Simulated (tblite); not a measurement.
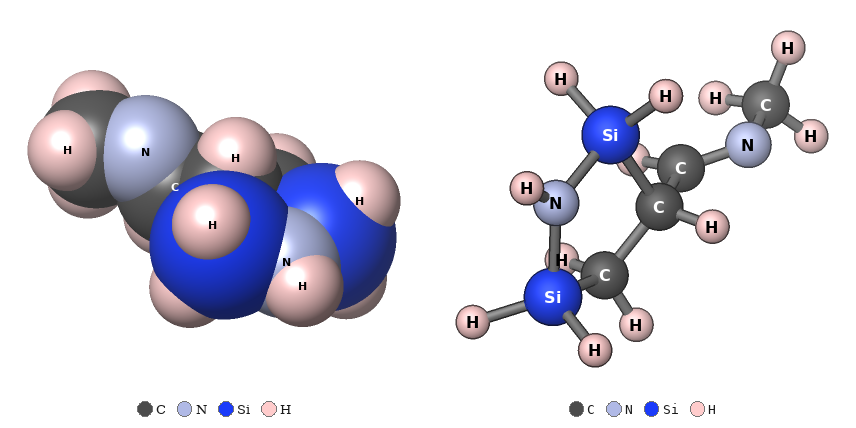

The same structure drawn twice, from different directions.

Computed geometry: GFN2-xTB optimisation. A GFN2-xTB frequency run at this geometry shows a minimum.

### Count the atoms of each element.

C₄H₁₂N₂Si₂, 20 atoms: 4 carbon, 12 hydrogen, 2 nitrogen and 2 silicon.

### Name some functional groups or characteristic bonds that it holds.

Among them: imine, Si–H bond, Si–N bond.

### Does it have rings?

Independent rings (smallest set): 1 of 5 members.

### Count the bonded pairs by element.

7 C–H, 4 Si–H, 2 C–N, 2 C–C, 2 C–Si, 2 N–Si, 1 N–H.

### Write the SMILES.

C/N=C/[C@@H]1C[SiH2]N[SiH2]1

Run time: the GFN2-xTB harmonic vibrations run behind this (20 atoms in its input) took 1.6 s (wall time) on one thread of Arm Neoverse N1, with a peak memory of 0.18 GiB. The host was shared, so the time is rough.
